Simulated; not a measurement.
**Cu: geometry relaxation (part 1 of 2)**

- system: Cu (P1, 8 atoms in the cell)
- method: DFT PBE, scalar-relativistic, plane waves, PAW

The structure was made by a generator, so it may or may not be a known phase. The run did not end well. Figures and captions count atoms from 1; the log counts them from 0 in places.

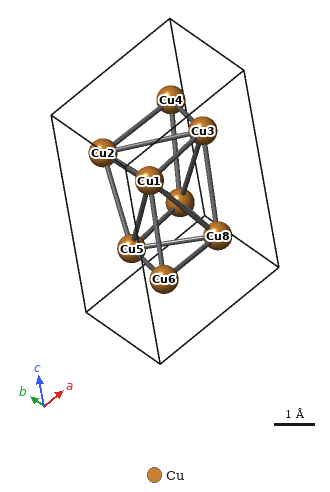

Figure 1. The structure as given in the input (ball-and-stick view of the cell of the calculation, set on other vectors, seen slightly off an axis; atoms are numbered from 1 in the order of the input).

## Outcome

- outcome: stopped at the time limit
- space group (tolerance 0.01 Å): P1 (1) → Fm-3m (225)
- final cell: a = 5.134 Å, b = 5.131 Å, c = 5.132 Å, α = 89.92°, β = 120.03°, γ = 120.02°
- hardware: 1 thread of Arm Neoverse V2, 24 GiB of memory available, shared host
- wall time: 9.7 min
- peak memory: 0.91 GiB

## Diagnosis

The run was cut off by its time limit, so the output is incomplete.

## Input
```yaml
crystal:
  lattice:
    - [2.6636305272, 2.5315986999, -3.6921713139]
    - [-2.6719078543, 2.6798329229, 3.7911874502]
    - [2.5813047378, -2.539876027, 3.628071789]
  atoms:
    - { symbol: Cu, position: [0.0412380953, 0.253351955, 0.2617159343] }
    - { symbol: Cu, position: [0.4598684937, 0.2502632551, 0.2332540998] }
    - { symbol: Cu, position: [1.0085336146, 0.230447034, 0.7250910908] }
    - { symbol: Cu, position: [0.4989704072, 0.2308441734, 0.7733042961] }
    - { symbol: Cu, position: [1.0205351494, 0.7457047382, 0.287503576] }
    - { symbol: Cu, position: [0.5131359587, 0.7620290442, 0.258064993] }
    - { symbol: Cu, position: [-0.0384916249, 0.7466526281, 0.7332885566] }
    - { symbol: Cu, position: [0.496209906, 0.7807071719, 0.7277774534] }
basis:
  ecutwfc: 420
kpoints:
  mp_grid: { grid: [6, 6, 6] }
hamiltonian:
  xc: pbe
scf:
  occupations: { method: gaussian, width: 0.2 }
  lower_state_search: "off"
output:
  forces: true
  stress: true
  eigenvalues: true
relax:
  adjacent_minimum: "off"
  f_tol: 0.025
  max_steps: 60
  cell: { stress_tol: 0.25 }
```

Command:
```bash
dft run input.yaml --threads 1 --pin off --max-ram 2560MiB --backend cpu --events-out ev --progress --plain --runs-dir out
```

## Log
```
Engine: dft, aarch64-unknown-linux-gnu
Pseudopotentials: kind: paw
Pseudopotential: Cu, paw, valence charge 19, recommended cutoff 420 eV (normal), Cu.paw
Functional definition: PBE
  parameter kappa = 0.804
  parameter beta = 0.06672455060314922
  exchange = pbe_x(kappa = kappa, mu = beta*pi^2/3)
  correlation = pbe_c(beta = beta)
Crystal: 8 atoms, lattice volume = 101.346 Å³
Basis set: ecut = 420 eV, 1995 PW (Γ), exchange–correlation on 72×72×72 points (8 copies of the dense FFT grid, shifted against one another)
Bands: 92, of which v1, the nominal top of the filled ones, is band 76 counted from 1 (75 counted from 0)
Symmetry: 1 space group operations
Space group: P1 (ITA 1), of the structure as read, at distance tolerance 4.7e-5 Å
k-points: 112 of 216 (time reversal used)
Non-local potential: Cu, projectors of the file, l = 0: 3, l = 1: 2, l = 2: 3, l = 3: 1
PAW form: soft (Blöchl's): semilocal exchange-correlation on the pseudo side does not see the compensation charge
PAW one-centre angular grid: Cu, 590 points (default); XC on 64 Gauss nodes
Initial density: superposition of atomic densities (neutral atoms: chi_scale 0, normalization atom), corrected by the library's trained network
Initial wavefunctions: pseudopotential atomic-orbital guess
Functional: x = pbe(κ = 0.804, μ = 0.2195149727645171), c = pbe(β = 0.06672455060314922)
SCF iter   1: F=—  HF=-53000.494652 eV  |F-HF|=—  |Δ(HF+E_count)|=         —  Δρ=1.19e-3  dr2=5.64e-4  ethr=1.77e-3  ⟨swp⟩=4.8  Hψ=31499  notcnv=0  defer=88
preconditioner: auto → Kerker (q_TF=auto, 2.919 Å⁻¹)  [metal: Δε(μ)=0.009 eV  Ē_g=9.862 eV  σ=0.200 eV  W_gap=0.03  n_scr=54 (ndim 8)  ℏωp=34.6 eV  f_vac=0.000  D(μ)=3.29/eV (n_scr^D=24)]
SCF iter   2: F=—  HF=-53000.495318 eV  |F-HF|=—  |Δ(HF+E_count)|=   6.67e-4  Δρ=6.48e-4  dr2=1.77e-4  ethr=3.71e-7  ⟨swp⟩=3.1  Hψ=23832  notcnv=0  defer=100
SCF iter   3: F=—  HF=-53000.495471 eV  |F-HF|=—  |Δ(HF+E_count)|=   1.53e-4  Δρ=2.98e-4  dr2=5.72e-5  ethr=1.17e-7  ⟨swp⟩=2.0  Hψ=14185  notcnv=0  defer=100
SCF iter   4: F=—  HF=-53000.495483 eV  |F-HF|=—  |Δ(HF+E_count)|=   1.13e-5  Δρ=5.99e-5  dr2=4.54e-6  ethr=3.76e-8  ⟨swp⟩=2.0  Hψ=14049  notcnv=0  defer=100
SCF iter   5: F=—  HF=-53000.495483 eV  |F-HF|=—  |Δ(HF+E_count)|=   1.66e-7  Δρ=2.87e-5  dr2=1.09e-6  ethr=2.99e-9  ⟨swp⟩=2.5  Hψ=14159  notcnv=0  defer=100
SCF iter   6: F=—  HF=-53000.495483 eV  |F-HF|=—  |Δ(HF+E_count)|=   2.12e-7  Δρ=2.13e-5  dr2=2.97e-7  ethr=7.17e-10  ⟨swp⟩=2.0  Hψ=14241  notcnv=0  defer=100
SCF iter   7: F=-53000.495482 eV  HF=-53000.495483 eV  |F-HF|=2.26e-8  |Δ(HF+E_count)|=   6.06e-8  Δρ=6.13e-6  dr2=3.94e-8  ethr=6.58e-11  ⟨swp⟩=8.2  Hψ=47812  notcnv=0
SCF 1 converged in 7 iterations: F = -53000.495482 eV  dr2 = 3.94e-8
  greatest PAW one-centre occupation: 1.000 electrons in one spin orbital (limit 2), on the Cu atom at site 6 (counted from 0), in its partial waves of l = 0
relax step   1: F+E_penalty+E_count = -53000.49548249 eV  Δ(F+E_penalty+E_count) = +0.000e0 eV  max|allowed force component| = 1.404e0 eV/Å  Δτ_max = 0.0000 Å  P = -2.369 GPa  Ω = 101.346 Å³  (7 SCF iters, dr2 threshold 1.00e-7 eV, accepted)
Crystal: 8 atoms, lattice volume = 96.774 Å³
Basis set: ecut = 420 eV, 1899 PW (Γ), exchange–correlation on 72×72×72 points (8 copies of the dense FFT grid, shifted against one another)
Initial density: handed on by an earlier stage of this run
Initial wavefunctions: those handed on with the density
iter 1 solved again at ethr=1.89e-4 eV; its pass at ethr=3.10e-3 eV (dr2=2.88e-1 eV) is discarded
SCF iter   1: F=—  HF=-53001.133495 eV  |F-HF|=—  |Δ(HF+E_count)|=         —  Δρ=2.31e-2  dr2=2.88e-1  ethr=1.89e-4  ⟨swp⟩=1.8  Hψ=42535  notcnv=0
preconditioner: auto → Kerker (q_TF=auto, 2.942 Å⁻¹)  [metal: Δε(μ)=0.022 eV  Ē_g=10.118 eV  σ=0.200 eV  W_gap=0.06  n_scr=50 (ndim 8)  ℏωp=35.4 eV  f_vac=0.000  D(μ)=3.26/eV (n_scr^D=26)]
SCF iter   2: F=—  HF=-53001.072286 eV  |F-HF|=—  |Δ(HF+E_count)|=   6.12e-2  Δρ=7.88e-3  dr2=3.54e-2  ethr=1.89e-4  ⟨swp⟩=2.4  Hψ=14200  notcnv=0
SCF iter   3: F=—  HF=-53001.058745 eV  |F-HF|=—  |Δ(HF+E_count)|=   1.35e-2  Δρ=4.14e-3  dr2=1.27e-2  ethr=2.33e-5  ⟨swp⟩=2.6  Hψ=18028  notcnv=0
SCF iter   4: F=—  HF=-53001.056434 eV  |F-HF|=—  |Δ(HF+E_count)|=   2.31e-3  Δρ=9.51e-4  dr2=9.36e-4  ethr=8.37e-6  ⟨swp⟩=2.7  Hψ=18017  notcnv=0
SCF iter   5: F=—  HF=-53001.056549 eV  |F-HF|=—  |Δ(HF+E_count)|=   1.15e-4  Δρ=2.18e-4  dr2=6.23e-5  ethr=6.16e-7  ⟨swp⟩=2.3  Hψ=16835  notcnv=0
SCF iter   6: F=—  HF=-53001.056562 eV  |F-HF|=—  |Δ(HF+E_count)|=   1.34e-5  Δρ=1.13e-4  dr2=1.74e-5  ethr=4.10e-8  ⟨swp⟩=2.0  Hψ=14782  notcnv=0
SCF iter   7: F=—  HF=-53001.056560 eV  |F-HF|=—  |Δ(HF+E_count)|=   2.42e-6  Δρ=1.16e-4  dr2=9.02e-6  ethr=1.15e-8  ⟨swp⟩=2.0  Hψ=16192  notcnv=0
SCF iter   8: F=-53001.056558 eV  HF=-53001.056558 eV  |F-HF|=7.06e-8  |Δ(HF+E_count)|=   2.02e-6  Δρ=1.24e-5  dr2=1.56e-7  ethr=5.26e-10  ⟨swp⟩=4.4  Hψ=45863  notcnv=0
SCF 2 converged in 8 iterations: F = -53001.056558 eV  dr2 = 1.56e-7
relax step   2: F+E_penalty+E_count = -53001.05655754 eV  Δ(F+E_penalty+E_count) = -5.611e-1 eV  max|allowed force component| = 9.780e-1 eV/Å  Δτ_max = 0.0778 Å  P = +0.255 GPa  Ω = 96.774 Å³  energy of the carried Pulay correction = +3.232e-3 eV  (8 SCF iters, dr2 threshold 8.00e-7 eV, accepted)
Crystal: 8 atoms, lattice volume = 96.242 Å³
Basis set: ecut = 420 eV, 1901 PW (Γ), exchange–correlation on 72×72×72 points (8 copies of the dense FFT grid, shifted against one another)
iter 1 solved again at ethr=2.59e-4 eV; its pass at ethr=3.10e-3 eV (dr2=3.93e-1 eV) is discarded
SCF iter   1: F=—  HF=-53001.564845 eV  |F-HF|=—  |Δ(HF+E_count)|=         —  Δρ=2.90e-2  dr2=3.92e-1  ethr=2.59e-4  ⟨swp⟩=1.9  Hψ=43520  notcnv=0
preconditioner: auto → Kerker (q_TF=auto, 2.944 Å⁻¹)  [metal: Δε(μ)=0.016 eV  Ē_g=10.194 eV  σ=0.200 eV  W_gap=0.04  n_scr=50 (ndim 8)  ℏωp=35.5 eV  f_vac=0.000  D(μ)=3.11/eV (n_scr^D=14)]
SCF iter   2: F=—  HF=-53001.446890 eV  |F-HF|=—  |Δ(HF+E_count)|=   1.18e-1  Δρ=1.47e-2  dr2=1.15e-1  ethr=2.58e-4  ⟨swp⟩=1.8  Hψ=10592  notcnv=0
SCF iter   3: F=—  HF=-53001.400418 eV  |F-HF|=—  |Δ(HF+E_count)|=   4.65e-2  Δρ=5.83e-3  dr2=2.07e-2  ethr=7.54e-5  ⟨swp⟩=2.1  Hψ=17010  notcnv=0
SCF iter   4: F=—  HF=-53001.393922 eV  |F-HF|=—  |Δ(HF+E_count)|=   6.50e-3  Δρ=1.38e-3  dr2=1.58e-3  ethr=1.36e-5  ⟨swp⟩=2.0  Hψ=14982  notcnv=0
SCF iter   5: F=—  HF=-53001.393712 eV  |F-HF|=—  |Δ(HF+E_count)|=   2.10e-4  Δρ=2.57e-4  dr2=9.26e-5  ethr=1.04e-6  ⟨swp⟩=2.7  Hψ=16287  notcnv=0
SCF iter   6: F=—  HF=-53001.393715 eV  |F-HF|=—  |Δ(HF+E_count)|=   2.60e-6  Δρ=1.37e-4  dr2=2.77e-5  ethr=6.09e-8  ⟨swp⟩=2.0  Hψ=15440  notcnv=0
SCF iter   7: F=—  HF=-53001.393711 eV  |F-HF|=—  |Δ(HF+E_count)|=   3.93e-6  Δρ=1.42e-4  dr2=1.40e-5  ethr=1.82e-8  ⟨swp⟩=2.0  Hψ=15640  notcnv=0
SCF iter   8: F=—  HF=-53001.393707 eV  |F-HF|=—  |Δ(HF+E_count)|=   3.44e-6  Δρ=2.41e-5  dr2=6.08e-7  ethr=5.26e-10  ⟨swp⟩=4.8  Hψ=47083  notcnv=0
SCF iter   9: F=-53001.393708 eV  HF=-53001.393708 eV  |F-HF|=3.85e-8  |Δ(HF+E_count)|=   2.90e-7  Δρ=6.88e-6  dr2=5.06e-8  ethr=4.00e-10  ⟨swp⟩=5.0  Hψ=38575  notcnv=0
SCF 3 converged in 9 iterations: F = -53001.393708 eV  dr2 = 5.06e-8
  greatest PAW one-centre occupation: 1.000 electrons in one spin orbital (limit 2), on the Cu atom at site 5 (counted from 0), in its partial waves of l = 0
relax step   3: F+E_penalty+E_count = -53001.39370770 eV  Δ(F+E_penalty+E_count) = -3.372e-1 eV  max|allowed force component| = 6.884e-2 eV/Å  Δτ_max = 0.1388 Å  P = -0.930 GPa  Ω = 96.242 Å³  energy of the carried Pulay correction = +3.617e-3 eV  (9 SCF iters, dr2 threshold 8.00e-7 eV, accepted)
Crystal: 8 atoms, lattice volume = 95.585 Å³
Basis set: ecut = 420 eV, 1877 PW (Γ), exchange–correlation on 72×72×72 points (8 copies of the dense FFT grid, shifted against one another)
iter 1 solved again at ethr=3.28e-6 eV; its pass at ethr=3.10e-3 eV (dr2=4.99e-3 eV) is discarded
SCF iter   1: F=—  HF=-53001.399295 eV  |F-HF|=—  |Δ(HF+E_count)|=         —  Δρ=3.04e-3  dr2=5.20e-3  ethr=3.28e-6  ⟨swp⟩=2.0  Hψ=40573  notcnv=0
preconditioner: auto → Kerker (q_TF=auto, 2.948 Å⁻¹)  [metal: Δε(μ)=0.124 eV  Ē_g=10.315 eV  σ=0.200 eV  W_gap=0.32  n_scr=50 (ndim 8)  ℏωp=35.6 eV  f_vac=0.000  D(μ)=3.06/eV (n_scr^D=14)]
SCF iter   2: F=—  HF=-53001.398182 eV  |F-HF|=—  |Δ(HF+E_count)|=   1.11e-3  Δρ=1.05e-3  dr2=6.68e-4  ethr=3.28e-6  ⟨swp⟩=2.4  Hψ=13826  notcnv=0
SCF iter   3: F=—  HF=-53001.397923 eV  |F-HF|=—  |Δ(HF+E_count)|=   2.59e-4  Δρ=5.19e-4  dr2=1.98e-4  ethr=4.39e-7  ⟨swp⟩=2.3  Hψ=15498  notcnv=0
SCF iter   4: F=—  HF=-53001.397889 eV  |F-HF|=—  |Δ(HF+E_count)|=   3.40e-5  Δρ=1.23e-4  dr2=9.73e-6  ethr=1.30e-7  ⟨swp⟩=2.3  Hψ=15547  notcnv=0
iter 5 did not close the SCF: its close was put off for the readings that it lacked (scf_convergence_deferred on its scf_iter line)
SCF iter   5: F=-53001.397893 eV  HF=-53001.397894 eV  |F-HF|=5.06e-7  |Δ(HF+E_count)|=   4.90e-6  Δρ=2.62e-5  dr2=7.44e-7  ethr=6.40e-9  ⟨swp⟩=2.0  Hψ=15550  notcnv=0
SCF iter   6: F=-53001.397894 eV  HF=-53001.397894 eV  |F-HF|=7.97e-8  |Δ(HF+E_count)|=   1.52e-7  Δρ=8.51e-6  dr2=1.27e-7  ethr=4.89e-10  ⟨swp⟩=3.6  Hψ=39560  notcnv=0
SCF 4 converged in 6 iterations: F = -53001.397894 eV  dr2 = 1.27e-7
  greatest PAW one-centre occupation: 1.000 electrons in one spin orbital (limit 2), on the Cu atom at site 1 (counted from 0), in its partial waves of l = 0
relax step   4: F+E_penalty+E_count = -53001.39789379 eV  Δ(F+E_penalty+E_count) = -4.186e-3 eV  max|allowed force component| = 2.064e-3 eV/Å  Δτ_max = 0.0111 Å  P = +0.005 GPa  Ω = 95.585 Å³  energy of the carried Pulay correction = +4.097e-3 eV  (6 SCF iters, dr2 threshold 8.00e-7 eV, accepted)
Initial wavefunctions: pseudopotential atomic-orbital guess (no wavefunctions were taken with the density)
iter 1 solved again at ethr=3.89e-9 eV; its pass at ethr=3.10e-3 eV (dr2=5.91e-6 eV) is discarded
SCF iter   1: F=—  HF=-53001.392810 eV  |F-HF|=—  |Δ(HF+E_count)|=         —  Δρ=2.16e-4  dr2=5.45e-6  ethr=3.89e-9  ⟨swp⟩=4.0  Hψ=62495  notcnv=0
preconditioner: auto → Kerker (q_TF=auto, 2.948 Å⁻¹)  [metal: Δε(μ)=0.125 eV  Ē_g=10.329 eV  σ=0.200 eV  W_gap=0.32  n_scr=50 (ndim 8)  ℏωp=35.6 eV  f_vac=0.000  D(μ)=3.06/eV (n_scr^D=14)]
SCF iter   2: F=—  HF=-53001.392841 eV  |F-HF|=—  |Δ(HF+E_count)|=   3.13e-5  Δρ=1.84e-4  dr2=1.51e-5  ethr=3.59e-9  ⟨swp⟩=2.0  Hψ=18847  notcnv=0
SCF iter   3: F=—  HF=-53001.392852 eV  |F-HF|=—  |Δ(HF+E_count)|=   1.10e-5  Δρ=4.85e-5  dr2=9.29e-7  ethr=3.59e-9  ⟨swp⟩=2.0  Hψ=13596  notcnv=0
SCF iter   4: F=—  HF=-53001.392852 eV  |F-HF|=—  |Δ(HF+E_count)|=   1.97e-7  Δρ=5.44e-6  dr2=1.85e-8  ethr=6.11e-10  ⟨swp⟩=2.0  Hψ=15263  notcnv=0
SCF iter   5: F=—  HF=-53001.392852 eV  |F-HF|=—  |Δ(HF+E_count)|=   7.31e-8  Δρ=1.62e-6  dr2=2.02e-9  ethr=1.22e-11  ⟨swp⟩=2.0  Hψ=18846  notcnv=0
```

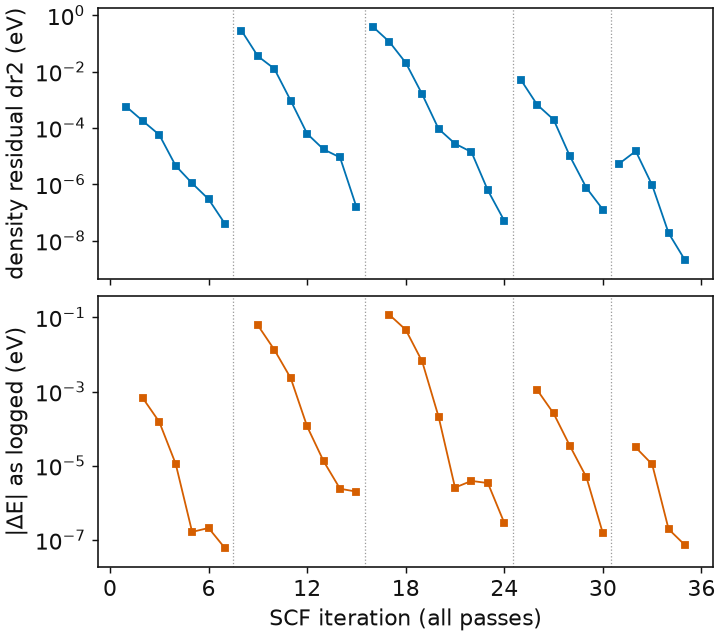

Figure 2. Convergence of the self-consistent field: density residual dr2 and size of the energy change against the SCF iteration. Dotted lines part the SCF passes that the log prints in full.

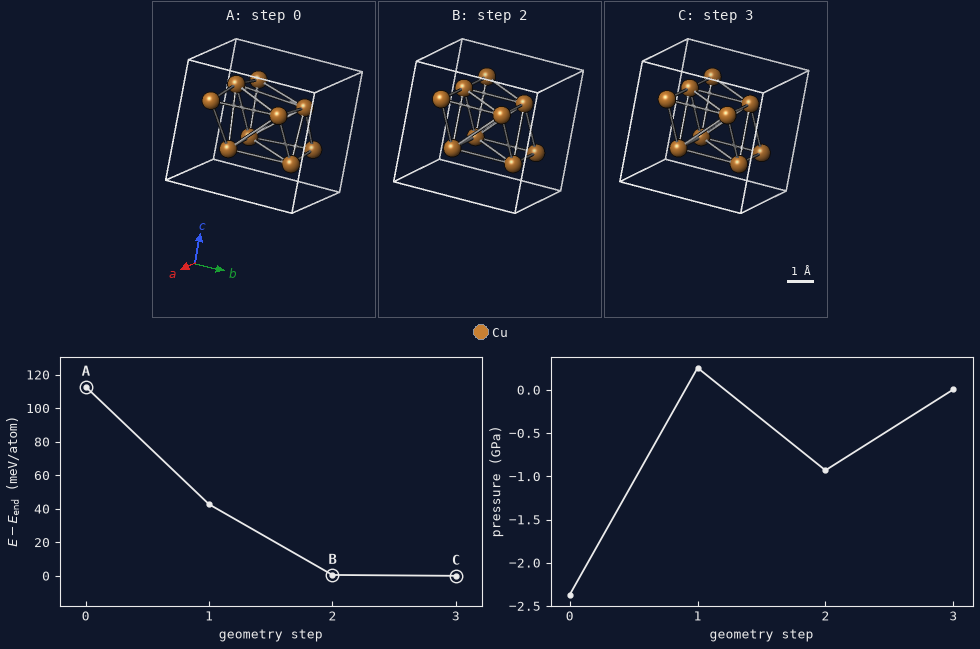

Figure 3. Frames of the relaxation (ball-and-stick view of the cell of the calculation, seen slightly off an axis) above the curves, on which the letters mark them (the first geometry is step 0 here and step 1 in the log).
